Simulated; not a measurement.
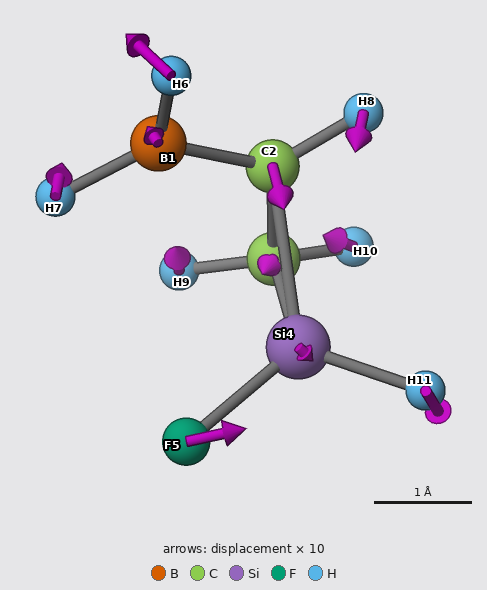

A relaxation of C₂H₆BFSi. The starting structure is drawn; purple arrows show the displacements, magnified 10 times. The two geometries are superimposed by the best rigid fit.

Style: ball-and-stick. Shown from a free direction.

The start comes from PBE-D4/def2-SVP.

The calculation used RKS PBE0-D4/def2-TZVP. (force threshold 0.005 eV/Å; at most 150 steps)

Question: What happened in the run?

Answer: The energy falls by 0.084 eV in 10 geometry steps. The largest force component goes from 1.1 to 0.0028 eV/Å. The largest moves after the best rigid fit, 0.088 Å, are those of H atoms. By element the largest moves are H 0.088 Å, C 0.071 Å, F 0.065 Å, B 0.029 Å, Si 0.024 Å. Among the contacts that change: F–Si 1.634 → 1.589 Å, C–Si 1.924 → 1.884 Å, C–Si 1.834 → 1.805 Å, B–H 1.220 → 1.200 Å. Among the angles between lasting bonds that change: B–C–Si 99.0° → 103.4°.

Run time: the PBE0-D4/def2-TZVP relaxation behind this (11 atoms in its input) needed 58 s of wall time on 4 threads of Arm Neoverse N1. Command: `dft run in.yaml --threads 4 --pin off --events-out ev --progress --plain --max-ram 10444MiB`. The host was shared with other jobs. The program was a development build.
